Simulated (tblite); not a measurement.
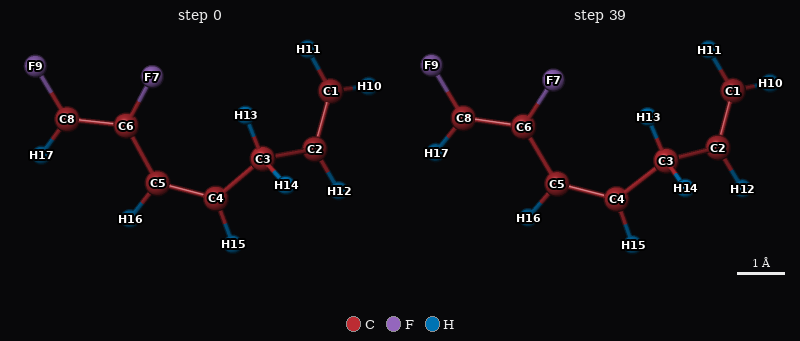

The structure of C7H8F2 before (left) and after (right) a relaxation, at one scale.

Style: ball-and-stick. Shown face on.

All numbers below come from GFN2-xTB geometry optimisation, gas phase in tblite. 

What changed between the two?

Over 39 geometry steps the energy falls by 27.5 kJ/mol. The atom that moves furthest after the best rigid fit is H17 (0.13 Å). Largest moves by element: H 0.13 Å, F 0.09 Å, C 0.09 Å. Some distances before and after: C4–C5 1.307 → 1.335 Å, C3–H14 1.122 → 1.096 Å, C5–H16 1.102 → 1.081 Å, C1–C2 1.336 → 1.318 Å. Among the angles between lasting bonds that change: C5–C6–F7 125.8° → 119.0°, C2–C3–H14 103.5° → 108.7°, C6–C5–H16 117.1° → 112.2°.

Run time: the GFN2-xTB geometry optimisation behind this (17 atoms in its input) took 0.39 s of wall time on one thread of Arm Neoverse N1, with a peak memory of 0.18 GiB. The host was shared, so the time is rough.
